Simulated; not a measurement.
# Structure: 1T-SiS₂ bilayer

1T-SiS₂ bilayer; a = 3.270 Å in the plane. Cell and atoms were relaxed with PBE with D3(BJ) dispersion.

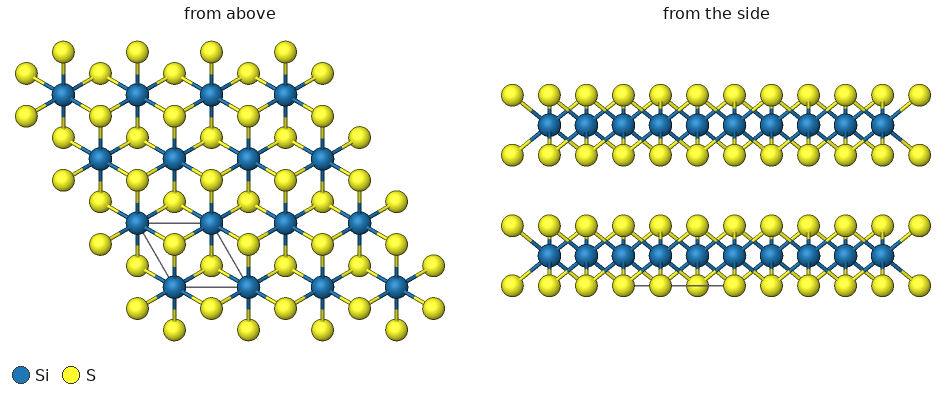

Two layers lie on one another. The gap between them, from the highest nuclei of one to the lowest of the next, measures 3.12 Å, and no bonds cross it. The closest atoms on its two sides are 3.65 Å apart. Around each Si lie six S, at the corners of a regular octahedron, 2.31 Å away. Seen from above, the upper and lower neighbours of Si show at different places, turned by about 60°, which tells the octahedron from a prism.

Measured cost: 2 min on 2 threads of Arm Neoverse N1, shared host (cell relaxation, PBE-D3(BJ), SiS2, 6 atoms, k-mesh 12×12×1, cutoff 420 eV).
